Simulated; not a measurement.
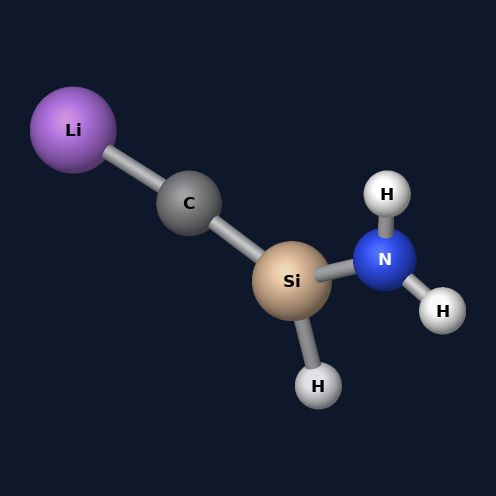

Rendered structure (ball-and-stick style). Every bond is drawn as one stick, whatever its order.

The species is neutral and a spin doublet. The computed structure is the end point of a PBE0-D4/def2-TZVP optimisation. No frequency run is at hand to confirm it as a minimum.

### What is the molecular formula?

CH3LiNSi, 7 atoms: 1 carbon, 3 hydrogen, 1 lithium, 1 nitrogen and 1 silicon.

### How many sets of symmetry-equivalent atoms are there?

7: 1 Li, 1 N, 1 Si, 1 C, 1 H, 1 H, 1 H.

### Which point group does it belong to?

Cs.

### Count the bonded pairs by element.

2 N–H, 1 Si–H, 1 N–Si, 1 C–Li, 1 C–Si. Sticks follow a distance rule.

Cost: the PBE0-D4/def2-TZVP run behind this (7 atoms in its input) took 51 s (wall time) on 2 threads of Arm Neoverse V2. The host was shared with other jobs. The program was a development build.
